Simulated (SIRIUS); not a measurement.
Consider NiMoIrPdW.

Input

```
{
  "control": {
    "processing_unit": "cpu",
    "std_evp_solver_name": "lapack",
    "gen_evp_solver_name": "lapack",
    "verbosity": 2,
    "print_forces": true,
    "ortho_rf": true,
    "use_second_variation": true,
    "rmt_max": 3.0,
    "num_bands_to_print": 24,
    "save_wf": true
  },
  "parameters": {
    "electronic_structure_method": "full_potential_lapwlo",
    "xc_functionals": ["XC_GGA_X_PBE", "XC_GGA_C_PBE"],
    "core_relativity": "dirac",
    "valence_relativity": "iora",
    "num_fv_states": 85,
    "smearing": "fermi_dirac",
    "smearing_width": 0.0018374661,
    "pw_cutoff": 22,
    "gk_cutoff": 4.15,
    "lmax_apw": 11,
    "lmax_rho": 8,
    "lmax_pot": 8,
    "num_mag_dims": 1,
    "auto_rmt": 0,
    "ngridk": [4, 4, 2],
    "shiftk": [0, 0, 0],
    "num_dft_iter": 80,
    "energy_tol": 1e-07,
    "density_tol": 1e-05,
    "use_symmetry": true
  },
  "settings": {"tol_ne": 1e-10},
  "iterative_solver": {"type": "exact"},
  "mixer": {"type": "anderson", "beta": 0.4, "max_history": 8},
  "unit_cell": {
    "lattice_vectors": [[7.836127321, 0.0, 0.0], [-3.9180636605, 6.7862899724, -0.0], [0.0, -0.0, 10.2353047115]],
    "atom_types": ["Ir", "Mo", "Ni", "Pd", "W"],
    "atom_files": {"Ir": "Ir.json", "Mo": "Mo.json", "Ni": "Ni.json", "Pd": "Pd.json", "W": "W.json"},
    "atoms": {
      "Ir": [[0.33333, 0.66667, 0.25641, 0.0, 0.0, 0.6]],
      "Mo": [[0.66667, 0.33333, 0.45996, 0.0, 0.0, 1.0]],
      "Ni": [[0.0, 0.0, 0.02221, 0.0, 0.0, 1.0]],
      "Pd": [[0.33333, 0.66667, 0.74601, 0.0, 0.0, 0.0]],
      "W": [[0.66667, 0.33333, 0.99985, 0.0, 0.0, 0.0]]
    }
  }
}
```

Command:

```sh
OMP_NUM_THREADS=2 sirius.scf --input=sirius_start.json --output=start.json
OMP_NUM_THREADS=2 sirius.scf --input=sirius.json --output=output.json --task=1
OMP_NUM_THREADS=2 sirius.scf --input=sirius_bands.json --output=bands_out.json --task=2
```

Below, planes, directions and counts refer to the conventional cell (a = 4.15 Å, b = 4.15 Å, c = 5.42 Å, α = 90.00°, β = 90.00°, γ = 120.00°).

Space group P3m1; a generated structure, not necessarily the stable one; not relaxed (largest force 0.7 eV/Å); spin-polarised.

These are results of Kohn-Sham DFT of a periodic cell, PBE, all-electron FP-LAPW in SIRIUS 7.12.0, not measurements.

Predict the electron density between the atoms.

Answer. Ni–W (2.40 Å): the density is about 0.54 e/Å³ at the midpoint.
Mo–W (2.49 Å): the density is about 0.69 e/Å³ at the midpoint.
Ni–Ir (2.71 Å): ρ is about 0.33 e/Å³ halfway.

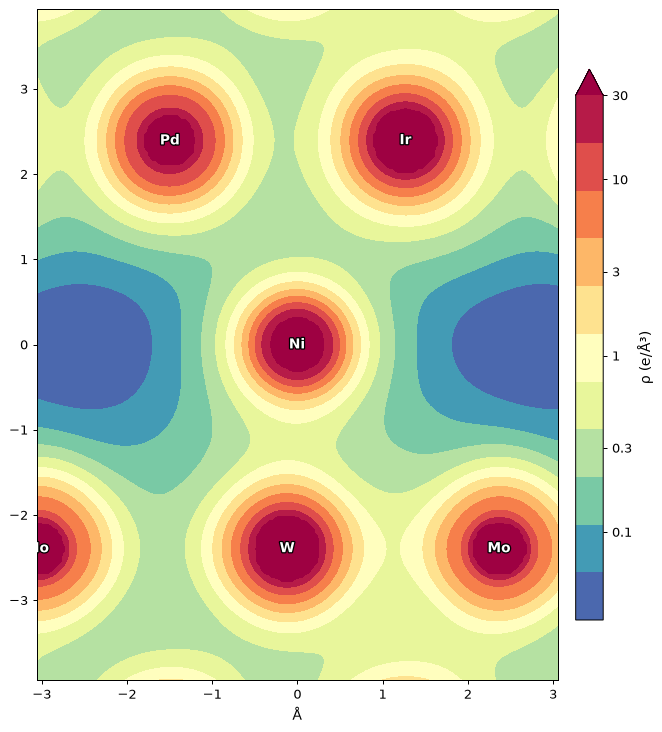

Computed electron density on the (110) plane of the conventional cell. 

The calculation treats all electrons.

A run of the PBE band structure behind this (5 atoms in its input) took 28 min of wall time on 2 threads of AMD EPYC 7571. The host was shared, so the time is rough.
